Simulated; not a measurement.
# O on a two-dimensional sheet of GeSe of the puckered type: a line through an energy map

One line of a two-coordinate grid on O on a two-dimensional sheet of GeSe of the puckered type (4 atoms of substrate and one adsorbate in a 1 × 1 cell): position of O5 along the first surface vector, from above Se3 is varied, at position of O5 along the second surface vector, from above Se3 = 0.167.

Computed with an electronic-structure code (DFT PBE+D3(BJ), scalar-relativistic, plane waves, PAW, unless a step's input says otherwise).

1 further run of the same task is left out (set aside as unsound or not needed).

### Step 1. Starting point

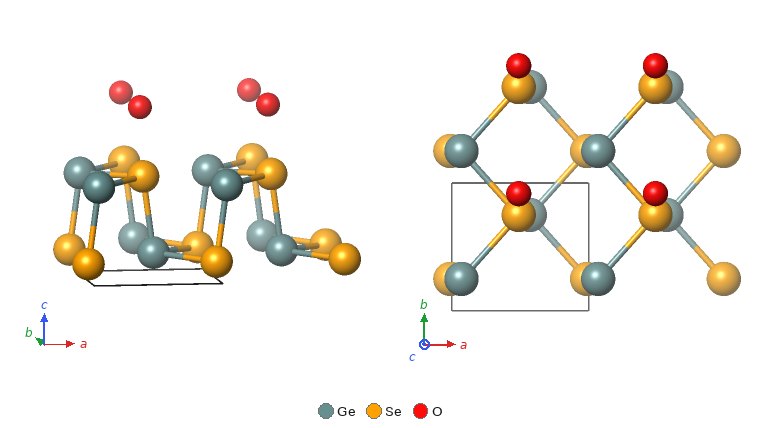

The starting structure, seen from the side (left, normal up) and from above (right) (germanium teal, selenium orange, oxygen red; 2×2 surface cells, with atoms on the cell's edges repeated; the outline under the slab is one cell, and the vacuum is left out).

As a file:

```xyz
5
Lattice="4.2351 0.0000 0.0000 0.0000 3.9621 0.0000 0.0000 0.0000 19.7029" Properties=species:S:1:pos:R:3 pbc="T T T"
Ge    0.2991    0.9905    6.5116
Ge    2.4166    2.9716    4.0912
Se    2.0726    2.9716    6.6029
Se    4.1901    0.9905    4.0000
O     2.0726    3.6319    8.8029
```

This is the geometry of the first run shown, built on a cell relaxed beforehand with the same method.

### Step 2. What is varied

Atoms count from 1 in the order of the input.

O is moved over the surface cell at a fixed height above a rigid substrate; the origin of the map has the adsorbate above Se3; the height is held at 2.20 Å.

- position of O5 along the first surface vector, from above Se3: 6 values from 0.000 to 0.833, periodic
- position of O5 along the second surface vector, from above Se3: 6 values from 0.000 to 0.833, periodic

Nothing else is relaxed. Points are written as (first, second).

The two vectors of the plane (Å): (4.235, 0.000, 0.000); (0.000, 3.962, 0.000).

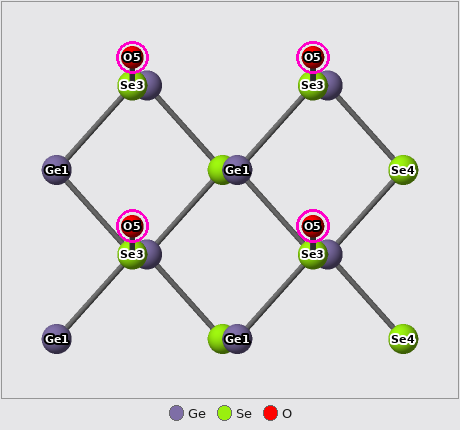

The geometry at (0/6, 1/6) of the map's two axes. Rings mark the moved atoms.

### Step 3. Point (0/6, 1/6) of the map's two axes

The cell repeats along c, and a dipole correction in the vacuum removes the field between the copies.

The input, input.yaml:

```yaml
crystal:
  lattice:
    - [4.2351072793, 0.0, 0.0]
    - [0.0, 3.9620833977, 0.0]
    - [0.0, 0.0, 19.7028722899]
  atoms:
    - { symbol: Ge, position: [0.0706158829, 0.25, 0.3304911327] }
    - { symbol: Ge, position: [0.5706158829, 0.75, 0.2076472734] }
    - { symbol: Se, position: [0.4893841171, 0.75, 0.3351223209] }
    - { symbol: Se, position: [0.9893841171, 0.25, 0.2030160852] }
    - { symbol: O, position: [0.4893841171, 0.9166666667, 0.4467811678], spin: 2.0 }
basis:
  ecutwfc: 420
kpoints:
  mp_grid: { grid: [6, 7, 1] }
hamiltonian:
  xc: pbe
  pseudopotentials: { kind: paw, paw: { folder: soft_1 } }
  dispersion: d3bj
scf:
  occupations: { method: gaussian, width: 0.05 }
output:
  forces: true
  eigenvalues: true
  populations: true
magnetization:
  spin_polarized: true
efield:
  axis: 3
  dipole_correction: true
  ramp_width: 0.04
```

Command:

```
dft run input.yaml --threads 2 --pin off --max-ram 6144MiB --backend cpu --events-out ev --progress --plain --runs-dir out
```

Standard output, cut to the lines that bear on the results:

```text
Warning: RAYON_NUM_THREADS=2 ignored (pool sized by the plan → 2); use --threads N
[...]
Pseudopotentials: kind: paw
Pseudopotential: Ge, paw, valence charge 14, recommended cutoff 420 eV (normal), <dir>
Pseudopotential: Se, paw, valence charge 16, recommended cutoff 420 eV (normal), <dir>
Pseudopotential: O, paw, valence charge 6, recommended cutoff 420 eV (normal), <dir>
Functional definition: PBE
[...]
Crystal: 5 atoms, lattice volume = 330.611 Å³
Basis set: ecut = 420 eV, 6443 PW (Γ), exchange–correlation on 60×54×270 points (8 copies of the dense FFT grid, shifted against one another)
Bands: 41, of which v1, the nominal top of the filled ones, is band 33 counted from 1 (32 counted from 0)
Symmetry: 1 space group operations
k-points: 22 of 42 (time reversal used)
[...]
Starting moments: Σ|m| = 2 μB on 1 of 5 sites
[...]
SCF iter   1: F=—  HF=-20094.348844 eV  |F-HF|=—  |Δ(HF+E_count)|=         —  Δρ=5.30e-2 (↑7.48e-3 ↓5.30e-2)  dr2=2.84e1  dr2_m=2.12e0  M=0.393 μB ∫|m|=0.736 μB  β_m=0.30  ethr=3.10e-3  p=0.000 e·Å  D=5.10e-6 V/Å  ΔV_dip=-0.00 eV  dr2_dipole=7.03e0  V_vac-E_F(+/−)=6.32/6.32 eV  ⟨swp⟩=8.7  [...]
spin=Collinear: LDOS preconditioning applied to the charge; magnetization (m = ρ↑ − ρ↓) channel mixes plain (no charge-response kernel on spin).
[...]
spin-set hold released at iteration 9 (site moments contracting): the magnetisation degrees of freedom join the quasi-Newton model from the next iteration; the mixer history was flushed
[...]
SCF converged after 21 iterations
Magnetization: 1.9962 μB (33.9981 up, 32.0019 down)
Absolute magnetization: 2.0676 μB (∫|ρ↑−ρ↓|, with the PAW one-centre terms)
Spin contamination: 0.0145 ħ² per cell (⟨S²⟩ above its minimum at these occupations)
Per-site moments (μB) at R_I (Å): [(0.016813657025021547, 1.0457189376960017), (0.09913186733242225, 1.0457189376960017), (0.08159573039346035, 0.9474989837022506), (0.031587676724592256, 1.0457189376960017), (1.3907355894370579, 0.9474989837022506)]
Free energy (F): -20092.506492 eV
[...]
E sigma→0 (E₀):  -20092.506347 eV
Entropy (-TS):   -0.000290 eV (-0.058 meV/atom)
Fermi energy:    -1.597872 eV
Dipole field:    D = -0.131370 V/Å  (p = -0.240022 e·Å, saw-weighted, corrected)
Work function:   Φ+ = 7.0469 eV   Φ− = 4.4585 eV
Levels:          The Fermi level and band energies are counted from a zero that moves with the ramp; work functions are not
[...]
--- Forces (eV/Å), atoms counted from 1 ---
  atom   1  Ge     0.02050165    -0.19251810     0.56904551
  atom   2  Ge     0.12689239    -0.00711150    -0.19414932
  atom   3  Se     0.01760027     0.25162596     0.40025939
  atom   4  Se    -0.11612335    -0.02249220    -0.23368410
  atom   5  O     -0.04887676    -0.02950124    -0.54148139
[...]
--- Band table (eV; the first three rows and the last of 44) ---
[...]
--- Löwdin populations: 5 sites ---
  site symbol       q [e]    m [muB]
     0     Ge     13.7451     0.0186
     1     Ge     13.8454     0.2409
     2     Se     15.8476     0.1268
     3     Se     16.1030     0.0447
     4      O      6.2713     1.5550
  spilling = 0.002842 (of n_electrons = 66.000000)
```

Run time: 33 s. Hardware: 2 threads of Intel Xeon 6975P-C (Granite Rapids), shared host; peak memory 0.82 GiB.

This gives work function 7.05 eV (top face), 4.46 eV (bottom face); gap on the mesh 0.12 eV, too small against the smearing to count; dipole along +c -0.240 e·Å per cell.

### Step 4. Grid point (1/6, 1/6) of the map's two axes

Changes to input.yaml since step 3:

```diff
@@ -10,3 +10,3 @@
     - { symbol: Se, position: [0.9893841171, 0.25, 0.2030160852] }
-    - { symbol: O, position: [0.4893841171, 0.9166666667, 0.4467811678], spin: 2.0 }
+    - { symbol: O, position: [0.6560507838, 0.9166666667, 0.4467811678], spin: 2.0 }
 basis:
```

Command:

```
dft run input.yaml --threads 2 --pin off --max-ram 6144MiB --backend cpu --events-out ev --progress --plain --runs-dir out
```

Standard output, cut to the lines that bear on the results:

```text
Warning: RAYON_NUM_THREADS=2 ignored (pool sized by the plan → 2); use --threads N
[...]
[... 5 set-up lines as earlier in the session ...]
[...]
Crystal: 5 atoms, lattice volume = 330.611 Å³
Basis set: ecut = 420 eV, 6443 PW (Γ), exchange–correlation on 60×54×270 points (8 copies of the dense FFT grid, shifted against one another)
Bands: 41, of which v1, the nominal top of the filled ones, is band 33 counted from 1 (32 counted from 0)
[... 1 set-up line as earlier in the session ...]
k-points: 22 of 42 (time reversal used)
[...]
Starting moments: Σ|m| = 2 μB on 1 of 5 sites
[...]
Free energy (F): -20092.482135 eV
[...]
E sigma→0 (E₀):  -20092.482135 eV
Entropy (-TS):   -0.000000 eV (-0.000 meV/atom)
Fermi energy:    -1.669776 eV
Dipole field:    D = -0.133173 V/Å  (p = -0.243317 e·Å, saw-weighted, corrected)
Work function:   Φ+ = 7.1134 eV   Φ− = 4.4895 eV
Levels:          The Fermi level and band energies are counted from a zero that moves with the ramp; work functions are not
[...]
--- Forces (eV/Å), atoms counted from 1 ---
  atom   1  Ge    -0.08167993    -0.13873829     0.54214460
  atom   2  Ge     0.09652348     0.00063468    -0.08274598
  atom   3  Se     0.11167075     0.16509658     0.31711939
  atom   4  Se    -0.12008914    -0.03195510    -0.15620539
  atom   5  O     -0.00642016     0.00497056    -0.62030195
[...]
--- Band table (eV; the first three rows and the last of 44) ---
[...]
--- Löwdin populations: 5 sites ---
  site symbol       q [e]    m [muB]
     0     Ge     13.7365     0.0306
     1     Ge     13.8411     0.1572
     2     Se     15.8774     0.1329
     3     Se     16.0985     0.0640
     4      O      6.2617     1.6068
  spilling = 0.002801 (of n_electrons = 66.000000)
```

It took 73 s on 2 threads of Intel Xeon 6975P-C (Granite Rapids), shared host; peak memory 0.82 GiB.

This gives gap on the mesh 0.31 eV (a mesh can miss band crossings, so it may be none); dipole along +c -0.243 e·Å per cell.

### Step 5. Point (2/6, 1/6) of the map's two axes

Changes to input.yaml since step 4:

```diff
@@ -10,3 +10,3 @@
     - { symbol: Se, position: [0.9893841171, 0.25, 0.2030160852] }
-    - { symbol: O, position: [0.6560507838, 0.9166666667, 0.4467811678], spin: 2.0 }
+    - { symbol: O, position: [0.8227174505, 0.9166666667, 0.4467811678], spin: 2.0 }
 basis:
```

Command:

```
dft run input.yaml --threads 2 --pin off --max-ram 6144MiB --backend cpu --events-out ev --progress --plain --runs-dir out
```

Standard output, cut to the lines that bear on the results:

```text
[...]
SCF converged after 22 iterations
Magnetization: 1.9998 μB (33.9999 up, 32.0001 down)
Absolute magnetization: 2.0645 μB (∫|ρ↑−ρ↓|, with the PAW one-centre terms)
Spin contamination: 0.0115 ħ² per cell (⟨S²⟩ above its minimum at these occupations)
Per-site moments (μB) at R_I (Å): [(0.044000395859493294, 1.0457189376960017), (0.027714816551084213, 1.0457189376960017), (0.09466528787407831, 1.0457189376960017), (0.06043424110551663, 1.0457189376960017), (1.5655594348290809, 1.112141785653951)]
Free energy (F): -20092.494229 eV
[...]
E sigma→0 (E₀):  -20092.494219 eV
Entropy (-TS):   -0.000022 eV (-0.004 meV/atom)
Fermi energy:    -1.688279 eV
Dipole field:    D = -0.130315 V/Å  (p = -0.238096 e·Å, saw-weighted, corrected)
Work function:   Φ+ = 7.0892 eV   Φ− = 4.5216 eV
Levels:          The Fermi level and band energies are counted from a zero that moves with the ramp; work functions are not
[...]
--- Forces (eV/Å), atoms counted from 1 ---
  atom   1  Ge    -0.06302820    -0.20214694     0.78232989
  atom   2  Ge     0.05409748     0.00444325     0.00685743
  atom   3  Se     0.07900430     0.08375938     0.18641688
  atom   4  Se    -0.09153717    -0.02954247    -0.14804345
  atom   5  O      0.02146312     0.14347700    -0.82760652
[...]
--- Band table (eV; the first three rows and the last of 44) ---
[...]
--- Löwdin populations: 5 sites ---
  site symbol       q [e]    m [muB]
     0     Ge     13.7139     0.0465
     1     Ge     13.8375     0.0631
     2     Se     15.9424     0.1293
     3     Se     16.0951     0.1004
     4      O      6.2330     1.6554
  spilling = 0.002698 (of n_electrons = 66.000000)
```

Wall time 33 s (2 threads of Intel Xeon 6975P-C (Granite Rapids), shared host); peak memory 0.82 GiB.

From the log: gap on the mesh 0.21 eV (a mesh can miss band crossings, so it may be none); dipole along +c -0.238 e·Å per cell.

[end of part 1 of 2]
